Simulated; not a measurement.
C4H4Sn

Input file:

```
crystal:
  periodic: [false, false, false]
  atoms:
    - {symbol: C, position_ang: [-3.158186, -0.038938, 0.206388]}
    - {symbol: C, position_ang: [-2.306567, 0.817050, 0.007595]}
    - {symbol: C, position_ang: [0.661762, 1.602057, 0.725124]}
    - {symbol: C, position_ang: [0.584658, 0.461010, 1.426261]}
    - {symbol: Sn, position_ang: [-0.963699, 2.428002, -0.473911]}
    - {symbol: H, position_ang: [-3.902370, -0.795591, 0.385617]}
    - {symbol: H, position_ang: [1.608799, 2.159962, 0.756595]}
    - {symbol: H, position_ang: [-0.330213, -0.143924, 1.438038]}
    - {symbol: H, position_ang: [1.428241, 0.079619, 2.018092]}
basis:
  gaussian: {orbitals: def2-TZVPD}
hamiltonian: {xc: pbe0}
output: {forces: true, orbitals: {seedname: orbitals}}
```

Run with:

```sh
dft run input.yaml --threads 2 --pin off --max-ram 5220MiB --events-out events.jsonl --progress --plain --runs-dir runs
```

Geometry: PBE0-D4/def2-SVP; core potentials replace the inner electrons of Sn.

All numbers below come from isolated molecule in a Gaussian basis; Kohn-Sham density functional theory, functional PBE0.

**What can the converged electron density and electron localisation function tell about the bonding?**

C–C (1.22 Å): the density is about 2.8 e/Å³ at the midpoint; the ELF peaks at about 0.85 between the atoms; a multiple bond.
C–Sn (2.15 Å): ρ at the midpoint is about 0.66 e/Å³; the ELF peaks at about 0.95 in the valence shell of C, 0.7 Å from its nucleus, and drops to about 0.20 between the two atoms.
C–H (1.08 Å): ρ is about 2.1 e/Å³ halfway; the ELF climbs to about 1 towards the hydrogen, as it does in any bond to H: a covalent bond by its length.
C–C (1.34 Å): the density is about 2.3 e/Å³ at the midpoint; the ELF peaks at about 0.95 between the atoms; a multiple bond.

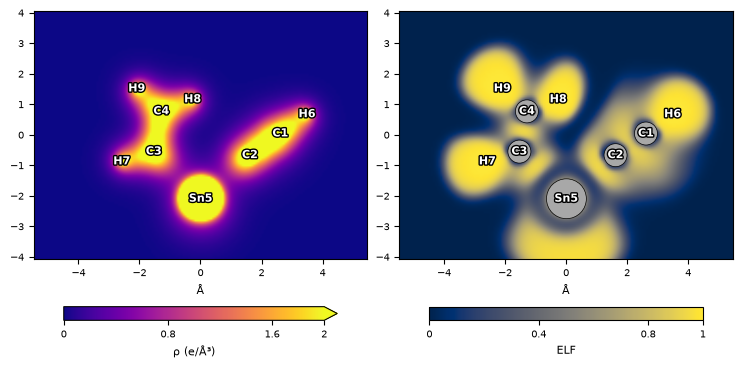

Computed electron density and electron localisation function on the molecular plane, in this order. Grey discs cover the atomic cores in the ELF map. 

Run time: the run behind this (9 atoms in its input) took 9 s of wall time on 2 threads of AMD EPYC 7R43 (Zen 3). The host was shared, so the time is rough. The program was a development build.
